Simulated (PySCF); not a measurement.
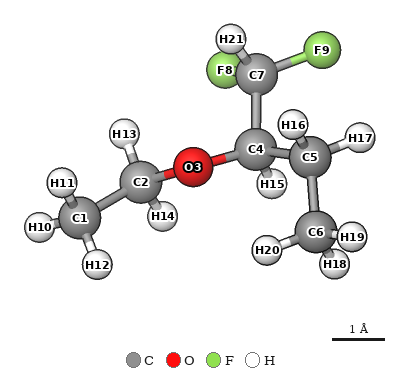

Starting structure of C6H12F2O. A ball-and-stick model, seen at a tilt.

The start comes from GFN2-xTB. Its atoms were then displaced at random by about 0.01 Å.

The calculation used PySCF 2.14.0, density-fitted response routines, PBE0-D3(BJ)/def2-SVP geometry optimisation, gas phase.

```xyz
21

C     2.8365   -0.6859   -0.3115
C     1.7008   -0.0709    0.5346
O     0.5415    0.0906   -0.2937
C    -0.6139    0.3500    0.3773
C    -1.7938    0.0535   -0.6082
C    -1.8304   -1.4091   -0.9818
C    -0.6939    1.8121    0.8510
F     0.0620    2.0096    1.9616
F    -1.9633    2.1834    1.2163
H     3.7166   -0.7702    0.2875
H     3.0090   -0.0124   -1.1525
H     2.5236   -1.6336   -0.6861
H     1.9944    0.9114    0.9387
H     1.4509   -0.7310    1.3842
H    -0.7465   -0.3034    1.2744
H    -1.6323    0.6804   -1.4833
H    -2.7339    0.3645   -0.1413
H    -2.0173   -2.0268   -0.0977
H    -2.6202   -1.6025   -1.6991
H    -0.9020   -1.6966   -1.4156
H    -0.3591    2.5091    0.0681
```

**Where does the relaxation end?**

Over 11 geometry steps the energy falls by 22.3 kJ/mol. The atom that moves furthest after the best rigid fit is H13 (0.62 Å). By element the largest moves are H 0.62 Å, F 0.45 Å, C 0.24 Å, O 0.08 Å. Among the contacts that change: C4–C5 1.566 → 1.520 Å, O3–C4 1.361 → 1.400 Å, C1–C2 1.544 → 1.508 Å, C6–H20 1.064 → 1.099 Å. Among the angles between lasting bonds that change: C2–C1–H11 107.0° → 110.5°, H10–C1–H12 111.6° → 108.5°, O3–C4–C7 112.1° → 109.1°.

The structure at the end:

```xyz
21

C     2.8203   -0.5693   -0.2973
C     1.6136   -0.2954    0.5654
O     0.5682    0.1557   -0.2654
C    -0.6500    0.4388    0.3646
C    -1.7868    0.0538   -0.5680
C    -1.7911   -1.4296   -0.8924
C    -0.6947    1.9156    0.7192
F     0.2742    2.2157    1.6173
F    -1.8831    2.2251    1.2868
H     3.6596   -0.9293    0.3155
H     3.1376    0.3466   -0.8174
H     2.5906   -1.3313   -1.0568
H     1.8502    0.4572    1.3376
H     1.2974   -1.2173    1.0942
H    -0.7441   -0.1236    1.3160
H    -1.6812    0.6422   -1.4960
H    -2.7368    0.3587   -0.1029
H    -1.9363   -2.0364    0.0157
H    -2.5982   -1.6821   -1.5955
H    -0.8347   -1.7253   -1.3468
H    -0.5460    2.5523   -0.1708
```

The end point in the same view:

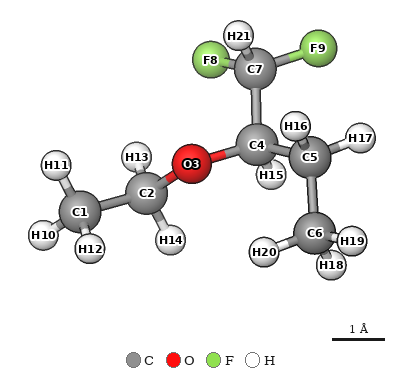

The PBE0-D3(BJ)/def2-SVP geometry optimisation behind this (21 atoms in its input) took 5.6 min on one thread of Arm Neoverse N1, with a peak memory of 0.86 GiB. The host was shared with other jobs, which can slow a run.
